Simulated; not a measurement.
# Electrostatic potential of 1T-CaBr₂ under antimonene

1T-CaBr₂ under antimonene between vacuum on both sides (PBE-D3(BJ), 12 × 12 k-points in the plane). The curve is the electrostatic potential energy of an electron, averaged over planes parallel to the surface; zero is the valence edge.

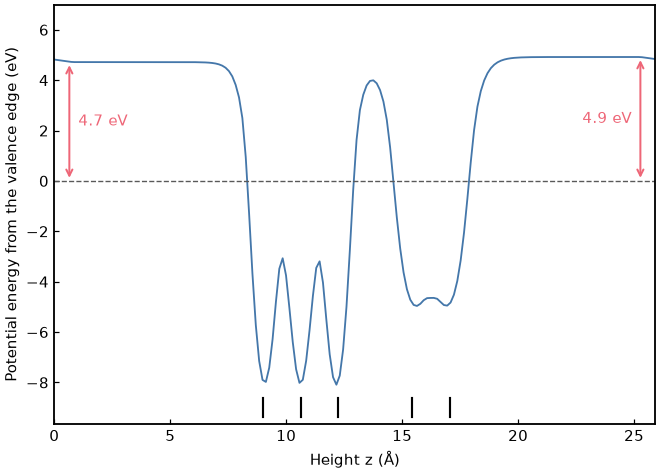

Away from the layers the potential is flat, and its height above the valence edge is the ionisation energy: 4.9 eV on the upper face and 4.7 eV on the lower one. The difference of 0.2 eV is the step that the slab's dipole makes between its two sides. The ticks at the foot mark the five atomic layers, 8.1 Å from the first to the last. Near the atoms the curve depends on how their cores are smoothed; only its flat parts count here. PBE puts the valence edge too high as a rule, so measured ionisation energies tend to be larger. Both sheets share one cell in the plane, so at least one of them is strained.

Unless a measurement is named, the values are calculated.

The run (SCF, bands and DOS, PBE-D3(BJ), CaSb2Br2, 5 atoms, k-mesh 12×12×1, cutoff 420 eV) took 48 s on 2 threads of AMD EPYC (Zen 3), shared host.
